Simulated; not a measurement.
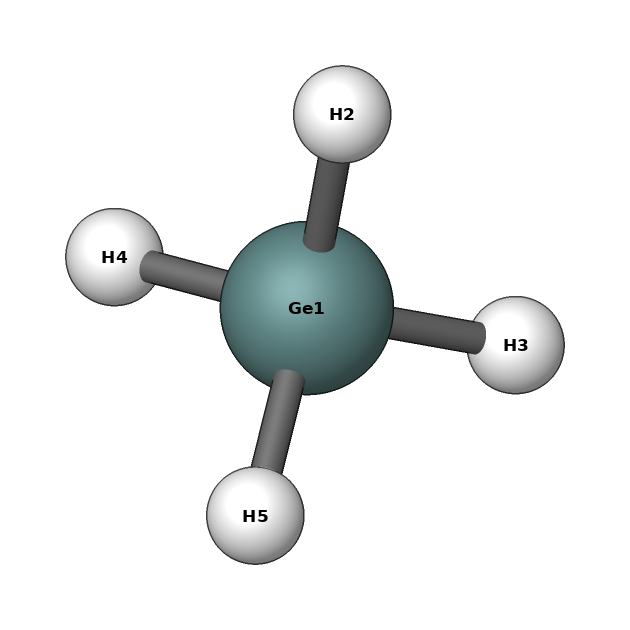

The questions are on Mulliken charges. The computed structure is the end point of a PBE0-D4/def2-TZVP optimisation. Level of theory: RKS PBE0-D4/def2-TZVP.

Give the Mulliken charges atom by atom.

```json
{"atom": "Ge1", "value (e)": "−0.03"}
{"atom": "H2", "value (e)": "0.01"}
{"atom": "H3", "value (e)": "0.01"}
{"atom": "H4", "value (e)": "0.01"}
{"atom": "H5", "value (e)": "0.01"}
```

Mulliken values depend strongly on the basis set and can even reverse the polarity of a bond.

Timing: the PBE0-D4/def2-TZVP vibrational analysis behind this (5 atoms in its input) needed 4.1 s on 4 threads of Arm Neoverse V2. The host was shared with other jobs. The program was a development build.
